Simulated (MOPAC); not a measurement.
# Run report: BCl2O, frequency calculation

BCl2O, multiplicity 2, SMILES [O]B(Cl)Cl, computed with MNDO, unrestricted (MOPAC 23.2.5).

The geometry was optimised with MNDO.

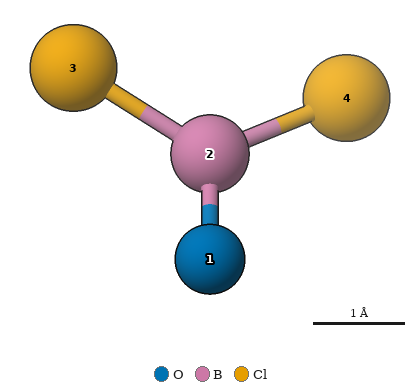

Fig. 1: The structure (ball-and-stick view, seen at a tilt; atoms are numbered from 1 in the order of the input). Bond lengths as drawn: B–Cl 1.78 Å and B–O 1.32 Å.

**The input (input.mop)**
```
UHF FORCE CHARGE=0 THERMO DOUBLET MNDO THREADS=1 AUX(PRECISION=6)
BCl2O, MNDO
[O]B(Cl)Cl
O 0.180610 1 -1.201807 1 -0.811467 1
B 0.033105 1 -0.115606 1 -0.080748 1
Cl -1.517812 1 0.204727 1 0.730981 1
Cl 1.385199 1 1.028361 1 0.092610 1
```

Machine: 1 thread of Arm Neoverse N1, 16 GiB of memory available, shared host.

Launched with:
```bash
mopac input.mop
```

**Log**
```
MOPAC v23.2.5
MNDO CALCULATION RESULTS

 *  MNDO       - The MNDO Hamiltonian to be used
 *  DOUBLET    - SPIN STATE DEFINED AS A DOUBLET
 *  UHF        - UNRESTRICTED HARTREE-FOCK CALCULATION
 *
 *
 *
 *                 CHARGE ON SYSTEM = 0
 *
 *
 *
 *  FORCE      - FORCE CALCULATION SPECIFIED
 *  THREADS=1  - MULTI-THREADING NOT USED
 *  AUX        - OUTPUT AUXILIARY INFORMATION
 *  THERMO     - THERMODYNAMIC QUANTITIES TO BE CALCULATED
UHF FORCE CHARGE=0 THERMO DOUBLET MNDO THREADS=1 AUX(PRECISION=6)
 BCl2O, MNDO
 [O]B(Cl)Cl
   ATOM   CHEMICAL          X               Y               Z
  NUMBER   SYMBOL      (ANGSTROMS)     (ANGSTROMS)     (ANGSTROMS)

     1       O          0.18061000  *  -1.20180700  *  -0.81146700  *
     2       B          0.03310500  *  -0.11560600  *  -0.08074800  *
     3      Cl         -1.51781200  *   0.20472700  *   0.73098100  *
     4      Cl          1.38519900  *   1.02836100  *   0.09261000  *

          CARTESIAN COORDINATES

    NO.       ATOM           X           Y           Z

     1         O          0.1806     -1.2018     -0.8115
     2         B          0.0331     -0.1156     -0.0807
     3        Cl         -1.5178      0.2047      0.7310
     4        Cl          1.3852      1.0284      0.0926

           Empirical Formula: O B Cl2  =     4 atoms

      MOLECULAR POINT GROUP   :   C2v

 DOUBLET STATE CALCULATION

          UHF CALCULATION, NO. OF ALPHA ELECTRONS =   12
                           NO. OF BETA  ELECTRONS =   11

          HEAT OF FORMATION =     -83.240817 KCALS/MOLE

          CARTESIAN COORDINATE DERIVATIVES

   NUMBER  ATOM         X            Y            Z

     1       O     -0.004417    -0.001237     0.000416
     2       B      0.002648     0.001767    -0.001033
     3      Cl      0.001261    -0.001116     0.000309
     4      Cl      0.000508     0.000586     0.000308

 DIPOLE           X         Y         Z       TOTAL
 POINT-CHG.    -0.649     0.000    -0.000     0.649
 HYBRID         0.224     0.000    -0.000     0.224
 SUM           -0.425     0.000    -0.000     0.425

          GRADIENT NORM =   0.00600

          MOLECULAR WEIGHT =   97.72

          ROTATIONAL CONSTANTS IN CM(-1)

          A =    0.25649096   B =    0.09996303   C =    0.07192966

           PRINCIPAL MOMENTS OF INERTIA IN UNITS OF 10**(-40)*GRAM-CM**2

          A =      109.1374   B =      280.0310   C =      389.1684

          ORIENTATION OF MOLECULE IN FORCE CALCULATION

    NO.       ATOM         X         Y         Z

     1          O      -1.7461    0.0000   -0.0000
     2          B      -0.4287    0.0000   -0.0000
     3         Cl       0.4594    1.5422   -0.0000
     4         Cl       0.4593   -1.5422    0.0000

    FIRST DERIVATIVES WILL BE USED IN THE CALCULATION OF SECOND DERIVATIVES

          ESTIMATED TIME TO COMPLETE CALCULATION =        0.00 SECONDS

    FOR POINT-GROUP C2v  THERE ARE   4 UNIQUE SYMMETRY FUNCTIONS.

 STEP:   1 TIME =     0.00 SECS, INTEGRAL =      0.00 TIME LEFT: 172800.00
 STEP:   2 TIME =     0.01 SECS, INTEGRAL =      0.01 TIME LEFT: 172799.99
 STEP:   3 TIME =     0.01 SECS, INTEGRAL =      0.02 TIME LEFT: 172799.98
 STEP:   4 TIME =     0.00 SECS, INTEGRAL =      0.02 TIME LEFT: 172799.98
 STEP:   5 TIME =     0.00 SECS, INTEGRAL =      0.02 TIME LEFT: 172799.98
 STEP:   6 TIME =     0.01 SECS, INTEGRAL =      0.02 TIME LEFT: 172799.98
 STEP:   7 TIME =     0.00 SECS, INTEGRAL =      0.02 TIME LEFT: 172799.98
 STEP:   8 TIME =     0.01 SECS, INTEGRAL =      0.03 TIME LEFT: 172799.97
 STEP:   9 TIME =     0.01 SECS, INTEGRAL =      0.04 TIME LEFT: 172799.96
 STEP:  10                       INTEGRAL =      0.04 TIME LEFT: 172799.96
 STEP:  11                       INTEGRAL =      0.04 TIME LEFT: 172799.96
 STEP:  12                       INTEGRAL =      0.04 TIME LEFT: 172799.96

(To convert to Hartree/Bohr^2, multiply by (10^(-21) x N x a0^2)/(4.184 x 627.51) =  0.0642)

           FORCE MATRIX IN MILLIDYNES/ANGSTROM

                  O  1       B  2      Cl  3      Cl  4
 ------------------------------------------------------
     O    1   9.497680
     B    2   8.414208  12.043633
    Cl    3   0.902743   3.624931   4.711242
    Cl    4   0.901435   3.626819   0.564003   4.711242

          HEAT OF FORMATION =     -83.240817 KCALS/MOLE

          ZERO POINT ENERGY       6.183 KCAL/MOL

           NORMAL COORDINATE ANALYSIS (Total motion = 1 Angstrom)

   Root No.       1         2         3         4         5         6

                 1 A1      1 B2      1 B1      2 A1      2 B2      3 A1

                 245.8     327.0     514.1     634.0    1034.8    1569.7

           1    0.2518    0.0000    0.0000    0.3292   -0.0000   -0.3655
           2   -0.0000    0.4954   -0.0000   -0.0000   -0.0022    0.0000
           3    0.0000   -0.0000   -0.1871    0.0000    0.0000   -0.0000
           4    0.2507   -0.0000   -0.0000    0.2591    0.0000    0.6017
           5   -0.0000   -0.1666    0.0000   -0.0000    0.7393   -0.0000
           6    0.0000    0.0000    0.6877    0.0000   -0.0000    0.0000
           7   -0.0950   -0.1452    0.0000   -0.1138   -0.0642   -0.0093
           8    0.2299   -0.0864   -0.0000   -0.1715   -0.1122   -0.0136
           9   -0.0000   -0.0000   -0.0626    0.0000   -0.0000   -0.0000
          10   -0.0950    0.1452    0.0000   -0.1138    0.0642   -0.0093
          11   -0.2299   -0.0864   -0.0000    0.1715   -0.1122    0.0136
          12    0.0000    0.0000   -0.0626   -0.0000    0.0000   -0.0000

           MASS-WEIGHTED COORDINATE ANALYSIS (NORMAL COORDINATES)

   Root No.       1         2         3         4         5         6

                 1 A1      1 B2      1 B1      2 A1      2 B2      3 A1

                 245.8     327.0     514.1     634.0    1034.8    1569.7

           1    0.4084    0.0000    0.0000    0.5634   -0.0000   -0.5933
           2   -0.0000    0.7925   -0.0000   -0.0000   -0.0033    0.0000
           3    0.0000   -0.0000   -0.3068    0.0000    0.0000   -0.0000
           4    0.3343   -0.0000   -0.0000    0.3645    0.0000    0.8030
           5   -0.0000   -0.2190    0.0000   -0.0000    0.9127   -0.0000
           6    0.0000    0.0000    0.9269    0.0000   -0.0000    0.0000
           7   -0.2295   -0.3459    0.0000   -0.2899   -0.1435   -0.0224
           8    0.5550   -0.2057   -0.0000   -0.4369   -0.2509   -0.0328
           9   -0.0000   -0.0000   -0.1529    0.0000   -0.0000   -0.0000
          10   -0.2295    0.3459    0.0000   -0.2899    0.1435   -0.0224
          11   -0.5550   -0.2057   -0.0000    0.4369   -0.2509    0.0328
          12    0.0000    0.0000   -0.1529   -0.0000    0.0000   -0.0000

          DESCRIPTION OF VIBRATIONS

 VIBRATION          1    1A1         ATOM PAIR     ENERGY CONTRIBUTION    RADIAL
 FREQUENCY           245.83         B 2 -- Cl3         +43.5% (176.2%)      6.4%
 TRANSITION DIPOLE   0.5443         B 2 -- Cl4         +43.5% (176.2%)      6.4%
 TRAVEL (Ang.)       0.1672         O 1 -- B 2         +13.0% ( 96.4%)    100.0%
 REDUCED MASS        9.8062
 EFFECTIVE MASS     34.7931
 FORCE CONSTANT      0.3491

 VIBRATION          2    1B2         ATOM PAIR     ENERGY CONTRIBUTION    RADIAL
 FREQUENCY           326.99         O 1 -- B 2         +60.6% ( 93.2%)      0.0%
 TRANSITION DIPOLE   1.1379         B 2 -- Cl4         +19.7% ( 53.2%)     21.7%
 TRAVEL (Ang.)       0.1586         B 2 -- Cl3         +19.7% ( 53.2%)     21.7%
 REDUCED MASS        8.1972
 EFFECTIVE MASS     24.0434
 FORCE CONSTANT      0.5164

 VIBRATION          3    1B1         ATOM PAIR     ENERGY CONTRIBUTION    RADIAL
 FREQUENCY           514.15         O 1 -- B 2         +36.8% ( 95.3%)      0.0%
 TRANSITION DIPOLE   1.0032         B 2 -- Cl3         +31.6% ( 88.2%)      0.0%
 TRAVEL (Ang.)       0.1268         B 2 -- Cl4         +31.6% ( 88.2%)      0.0%
 REDUCED MASS        8.1597
 EFFECTIVE MASS     12.1067
 FORCE CONSTANT      1.2709

 VIBRATION          4    2A1         ATOM PAIR     ENERGY CONTRIBUTION    RADIAL
 FREQUENCY           633.97         B 2 -- Cl4         +43.9% ( 91.6%)     80.3%
 TRANSITION DIPOLE   1.3932         B 2 -- Cl3         +43.9% ( 91.6%)     80.3%
 TRAVEL (Ang.)       0.1219         O 1 -- B 2         +12.1% ( 48.2%)    100.0%
 REDUCED MASS        7.1605
 EFFECTIVE MASS     24.9872
 FORCE CONSTANT      1.6956

 VIBRATION          5    2B2         ATOM PAIR     ENERGY CONTRIBUTION    RADIAL
 FREQUENCY          1034.80         B 2 -- Cl4         +35.5% ( 92.2%)     84.9%
 TRANSITION DIPOLE   5.2979         B 2 -- Cl3         +35.5% ( 92.2%)     84.9%
 TRAVEL (Ang.)       0.0903         O 1 -- B 2         +29.1% ( 83.5%)      0.0%
 REDUCED MASS        7.9945
 EFFECTIVE MASS     13.9665
 FORCE CONSTANT      5.0437

 VIBRATION          6    3A1         ATOM PAIR     ENERGY CONTRIBUTION    RADIAL
 FREQUENCY          1569.65         O 1 -- B 2         +53.3% ( 99.7%)    100.0%
 TRANSITION DIPOLE   2.9664         B 2 -- Cl3         +23.4% ( 66.0%)     28.4%
 TRAVEL (Ang.)       0.0814         B 2 -- Cl4         +23.4% ( 66.0%)     28.4%
 REDUCED MASS        6.4776
 EFFECTIVE MASS     12.5848
 FORCE CONSTANT      9.4031

      SYMMETRY NUMBER FOR POINT-GROUP C2v =  2

          SYSTEM IS A GROUND STATE

 [O]B(Cl)Cl
 BCl2O, MNDO

          MOLECULE IS NOT LINEAR

          THERE ARE  6 GENUINE VIBRATIONS IN THIS SYSTEM
          THIS THERMODYNAMICS CALCULATION IS LIMITED TO
          MOLECULES WHICH HAVE NO INTERNAL ROTATIONS

                    CALCULATED THERMODYNAMIC PROPERTIES
                                          *
   TEMP. (K)   PARTITION FUNCTION   H.O.F.    ENTHALPY  HEAT CAPACITY ENTROPY
                                   KCAL/MOL   CAL/MOLE    CAL/K/MOL  CAL/K/MOL

 298.00  VIB.     0.2091D+01                   797.1502     5.9674     4.1407
         ROT.     0.6151D+05                   888.2803     2.9808    24.8937
         INT.     0.1286D+06                  1685.4305     8.9482    29.0345
         TRA.     0.9338D+27                  1480.4672     4.9680    39.6469
         TOT.                      -83.241    3165.8977    13.9162    68.6813

 200.00  VIB.     0.1382D+01                   301.1304     4.0356     2.1479
         ROT.     0.3382D+05                   596.1613     2.9808    23.7051
         INT.     0.4673D+05                   897.2917     7.0165    25.8530
         TRA.     0.5134D+27                   993.6021     4.9680    37.6657
         TOT.                      -84.516    1890.8938    11.9845    63.5187

 210.00  VIB.     0.1436D+01                   342.6554     4.2678     2.3505
         ROT.     0.3639D+05                   625.9693     2.9808    23.8505
         INT.     0.5225D+05                   968.6247     7.2486    26.2010
         TRA.     0.5524D+27                  1043.2822     4.9680    37.9081
         TOT.                      -84.395    2011.9070    12.2167    64.1091

 220.00  VIB.     0.1494D+01                   386.4575     4.4911     2.5542
         ROT.     0.3902D+05                   655.7774     2.9808    23.9892
         INT.     0.5829D+05                  1042.2349     7.4719    26.5434
         TRA.     0.5924D+27                  1092.9623     4.9680    38.1392
         TOT.                      -84.272    2135.1972    12.4399    64.6826

 230.00  VIB.     0.1556D+01                   432.4490     4.7058     2.7586
         ROT.     0.4171D+05                   685.5855     2.9808    24.1217
         INT.     0.6489D+05                  1118.0345     7.6866    26.8803
         TRA.     0.6332D+27                  1142.6424     4.9680    38.3601
         TOT.                      -84.146    2260.6770    12.6546    65.2404

 240.00  VIB.     0.1622D+01                   480.5460     4.9123     2.9633
         ROT.     0.4446D+05                   715.3935     2.9808    24.2485
         INT.     0.7211D+05                  1195.9395     7.8931    27.2118
         TRA.     0.6749D+27                  1192.3226     4.9680    38.5715
         TOT.                      -84.018    2388.2621    12.8611    65.7833

 250.00  VIB.     0.1692D+01                   530.6681     5.1109     3.1679
         ROT.     0.4727D+05                   745.2016     2.9808    24.3702
         INT.     0.7998D+05                  1275.8697     8.0917    27.5381
         TRA.     0.7176D+27                  1242.0027     4.9680    38.7743
         TOT.                      -83.889    2517.8724    13.0597    66.3124

 260.00  VIB.     0.1767D+01                   582.7391     5.3021     3.3721
         ROT.     0.5013D+05                   775.0097     2.9808    24.4871
         INT.     0.8856D+05                  1357.7487     8.2829    27.8592
         TRA.     0.7610D+27                  1291.6828     4.9680    38.9692
         TOT.                      -83.757    2649.4315    13.2509    66.8284

 270.00  VIB.     0.1845D+01                   636.6864     5.4862     3.5757
         ROT.     0.5305D+05                   804.8177     2.9808    24.5996
         INT.     0.9790D+05                  1441.5042     8.4670    28.1753
         TRA.     0.8054D+27                  1341.3629     4.9680    39.1567
         TOT.                      -83.624    2782.8670    13.4351    67.3319

 280.00  VIB.     0.1929D+01                   692.4415     5.6637     3.7784
         ROT.     0.5603D+05                   834.6258     2.9808    24.7080
         INT.     0.1081D+06                  1527.0673     8.6445    28.4864
         TRA.     0.8505D+27                  1391.0430     4.9680    39.3374
         TOT.                      -83.489    2918.1103    13.6125    67.8238

 290.00  VIB.     0.2017D+01                   749.9391     5.8348     3.9801
         ROT.     0.5905D+05                   864.4339     2.9808    24.8126
         INT.     0.1191D+06                  1614.3729     8.8156    28.7928
         TRA.     0.8965D+27                  1440.7231     4.9680    39.5117
         TOT.                      -83.352    3055.0960    13.7836    68.3044

 300.00  VIB.     0.2110D+01                   809.1175     5.9999     4.1808
         ROT.     0.6213D+05                   894.2419     2.9808    24.9137
         INT.     0.1311D+06                  1703.3594     8.9807    29.0944
         TRA.     0.9432D+27                  1490.4032     4.9680    39.6801
         TOT.                      -83.213    3193.7626    13.9487    68.7745

 310.00  VIB.     0.2208D+01                   869.9182     6.1593     4.3801
         ROT.     0.6527D+05                   924.0500     2.9808    25.0114
         INT.     0.1441D+06                  1793.9682     9.1401    29.3915
         TRA.     0.9908D+27                  1540.0833     4.9680    39.8430
         TOT.                      -83.073    3334.0515    14.1081    69.2345

 320.00  VIB.     0.2311D+01                   932.2854     6.3133     4.5781
         ROT.     0.6845D+05                   953.8580     2.9808    25.1060
         INT.     0.1582D+06                  1886.1435     9.2941    29.6841
         TRA.     0.1039D+28                  1589.7634     4.9680    40.0007
         TOT.                      -82.931    3475.9069    14.2621    69.6849

 330.00  VIB.     0.2420D+01                   996.1663     6.4621     4.7747
         ROT.     0.7168D+05                   983.6661     2.9808    25.1978
         INT.     0.1735D+06                  1979.8324     9.4429    29.9724
         TRA.     0.1088D+28                  1639.4435     4.9680    40.1536
         TOT.                      -82.787    3619.2760    14.4109    70.1260

 340.00  VIB.     0.2534D+01                  1061.5105     6.6060     4.9697
         ROT.     0.7497D+05                  1013.4742     2.9808    25.2868
         INT.     0.1900D+06                  2074.9846     9.5868    30.2565
         TRA.     0.1138D+28                  1689.1236     4.9680    40.3019
         TOT.                      -82.643    3764.1082    14.5548    70.5584

 350.00  VIB.     0.2654D+01                  1128.2697     6.7451     5.1632
         ROT.     0.7830D+05                  1043.2822     2.9808    25.3732
         INT.     0.2078D+06                  2171.5519     9.7259    30.5364
         TRA.     0.1189D+28                  1738.8037     4.9680    40.4459
         TOT.                      -82.496    3910.3557    14.6939    70.9823

 360.00  VIB.     0.2780D+01                  1196.3981     6.8798     5.3551
         ROT.     0.8168D+05                  1073.0903     2.9808    25.4571
         INT.     0.2271D+06                  2269.4884     9.8606    30.8123
         TRA.     0.1240D+28                  1788.4838     4.9680    40.5859
         TOT.                      -82.349    4057.9722    14.8286    71.3982

 370.00  VIB.     0.2912D+01                  1265.8516     7.0102     5.5454
         ROT.     0.8510D+05                  1102.8984     2.9808    25.5388
         INT.     0.2478D+06                  2368.7500     9.9910    31.0842
         TRA.     0.1292D+28                  1838.1639     4.9680    40.7220
         TOT.                      -82.200    4206.9139    14.9590    71.8062

 380.00  VIB.     0.3051D+01                  1336.5881     7.1364     5.7341
         ROT.     0.8858D+05                  1132.7064     2.9808    25.6183
         INT.     0.2703D+06                  2469.2946    10.1172    31.3524
         TRA.     0.1345D+28                  1887.8440     4.9680    40.8545
         TOT.                      -82.050    4357.1386    15.0853    72.2069

 390.00  VIB.     0.3197D+01                  1408.5672     7.2587     5.9210
         ROT.     0.9210D+05                  1162.5145     2.9808    25.6957
         INT.     0.2944D+06                  2571.0817    10.2395    31.6168
         TRA.     0.1398D+28                  1937.5242     4.9680    40.9835
         TOT.                      -81.898    4508.6058    15.2075    72.6003

 400.00  VIB.     0.3349D+01                  1481.7499     7.3772     6.1063
         ROT.     0.9566D+05                  1192.3226     2.9808    25.7712
         INT.     0.3204D+06                  2674.0724    10.3580    31.8775
         TRA.     0.1452D+28                  1987.2043     4.9680    41.1093
         TOT.                      -81.745    4661.2767    15.3260    72.9868

   *: NOTE: HEATS OF FORMATION ARE RELATIVE TO THE
            ELEMENTS IN THEIR STANDARD STATE AT 298K
              (=  Standard Enthalpy of Formation).

            Hvib:  Zero-point energy is not included.
                   frequencies of less than zero cm-1 are not included.
            Hrot = (3/2)RT
            Htra = (3/2)RT + pV = (5/2)RT

            Heat capacity is Cp, not Cv

           FORCE CONSTANT IN CARTESIAN COORDINATES (Millidynes/A)

    ATOM   CHEMICAL       X               Y               Z
   NUMBER   SYMBOL  FORCE CONSTANT  FORCE CONSTANT  FORCE CONSTANT

      1       O        9.473835        0.634108        0.235778
      2       B       10.501416        5.713235        1.446370
      3      Cl        1.525175        3.548848        0.132339
      4      Cl        1.525061        3.548962        0.132339

 *                    *
 * JOB ENDED NORMALLY *
 *                    *

 TOTAL JOB TIME:             0.07 SECONDS

 == MOPAC DONE ==
```

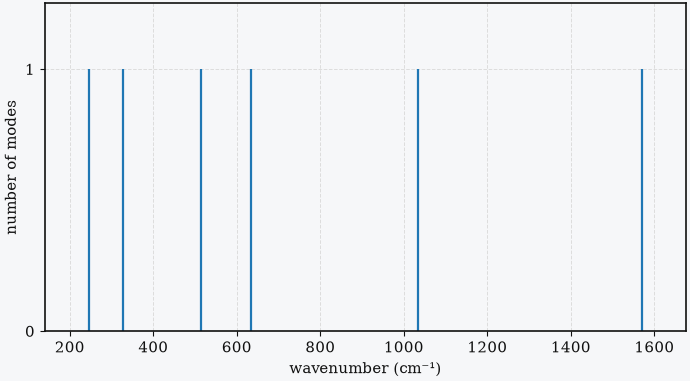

Fig. 2: Harmonic vibrational wavenumbers from the force constants; neighbouring modes closer than 6 cm⁻¹ are counted in one stick. 6 modes from 246 to 1570 cm⁻¹, none imaginary.

**Results in brief**

| quantity | value |
| --- | --- |
| outcome | converged |
| heat of formation | −83.24 kcal/mol |
| basis functions | 16 |
| zero-point energy | 0.009854 hartree |
| wavenumbers, lowest and highest | 246 and 1570 cm⁻¹ |
| peak memory | 0.072 GiB |

**Remarks**

MOPAC's energies along a path are heats of formation.
